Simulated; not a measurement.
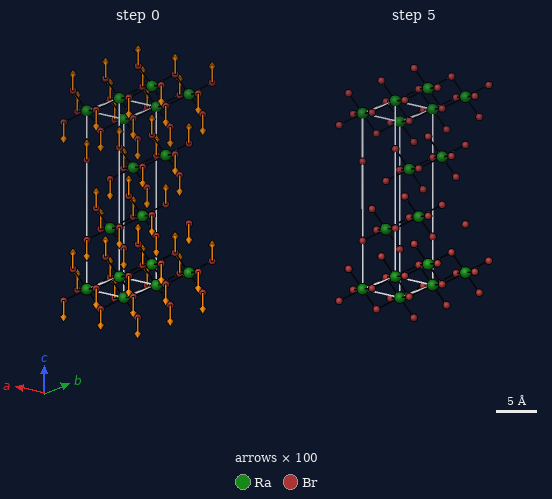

The structure of crystalline RaBr₂ (built on the CdCl2 type) before (left) and after (right) a relaxation, at one scale. The orange arrows give the displacements (the part carried along by the change of the cell is left out), 100 times their true length.

The picture is a ball-and-stick view of the conventional cell (3 times the calculation's cell), repeated 1 × 2 × 1 with one cell outlined, seen from a free direction. Lengths and directions refer to the drawn axes.

Case: volume × 0.980.

Method: DFT PBE, scalar-relativistic, plane waves, PAW.

Input
```yaml
crystal:
  lattice:
    - [2.5498386141, 1.4721500103, 8.76267475]
    - [-2.5498386141, 1.4721500103, 8.76267475]
    - [0.0, -2.9443000204, 8.76267475]
  atoms:
    - { symbol: Ra, position: [0.0, 0.0, 0.0] }
    - { symbol: Br, position: [0.275322842, 0.275322842, 0.275322842] }
    - { symbol: Br, position: [0.724677158, 0.724677158, 0.724677158] }
basis:
  ecutwfc: 600
  ecutrho_ratio: 5
kpoints:
  mp_grid: { grid: [6, 6, 6] }
hamiltonian:
  xc: pbe
scf:
  occupations: { method: gaussian, width: 0.05 }
output:
  forces: true
  stress: true
  eigenvalues: true
relax:
  f_tol: 0.01
  max_steps: 40
  cell: { stress_tol: 0.1, fix: [volume] }
```

Launched with:
```bash
dft run input.yaml --threads 2 --pin off --max-ram 3072MiB --backend cpu --events-out ev --progress --plain --runs-dir out
```

### Summarise the run.

The largest moves relative to the cell, 0.032 Å, are those of Br2 and Br3. Br3 goes along +c. Ra stays in place. The drawn cell changes at constant volume: a = b 5.100 → 5.137 Å (+0.7 %), c 26.288 → 25.904 Å (−1.5 %). Among the contacts that change: Ra1–Br2 3.316 → 3.340 Å. The space group stays R-3m (No. 166). The energy falls by 1.4 meV per atom in 4 accepted moves (5 points after the start). The largest force component goes from 0.074 to 0.00033 eV/Å. The pressure goes from 0.27 to −0.03 GPa. The SCF was repeated once at an unchanged geometry on a basis and grid sized afresh for the cell, which shifted the energy by less than 0.05 meV per atom at most.

Timing: the PBE fixed-volume relaxation behind this (3 atoms in its input) took 14 s (wall time) on 2 threads of AMD EPYC 9R45 (Zen 5), with a peak memory of 1.1 GiB. The host was shared, and the program was a development build.
